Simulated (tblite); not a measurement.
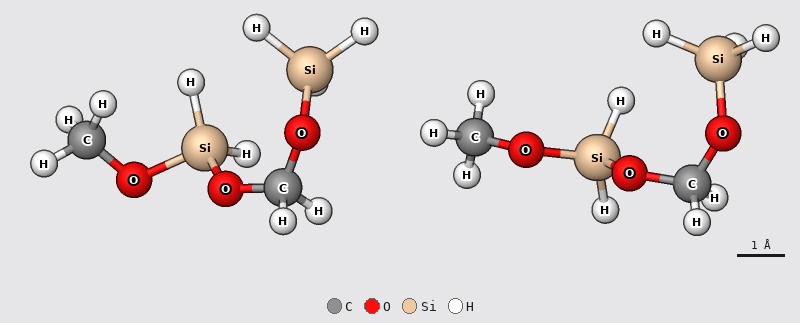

Two geometries of C2H10O3Si2, drawn at one scale. One is the start of a relaxation, the other its converged end. A ball-and-stick model, seen at a tilt.

Method: GFN2-xTB geometry optimisation, gas phase in tblite. 

Which one is relaxed?

The right one is the relaxed one. An H atom moves most after the best rigid fit: 1.51 Å. By element the largest moves are H 1.51 Å, O 1.23 Å, Si 0.52 Å, C 0.36 Å. Near-neighbour distances that change, for instance: Si–Si 3.102 → 3.798 Å, O–Si 1.762 → 1.608 Å, O–Si 1.682 → 1.626 Å, C–H 1.141 → 1.100 Å. Bond angles that change, for instance: C–O–Si 109.0° → 126.4°, O–Si–H 110.4° → 97.5°, H–Si–H 102.3° → 113.4°. Among other motions, groups turn about O–Si by about 75°, C–O by about 45°, C–O by about 45°. Over 213 geometry steps the energy falls by 1.350 eV.

Run time: the GFN2-xTB geometry optimisation behind this (17 atoms in its input) took 5 s of wall time on one thread of AMD EPYC, with a peak memory of 0.18 GiB. The host was shared with other jobs.
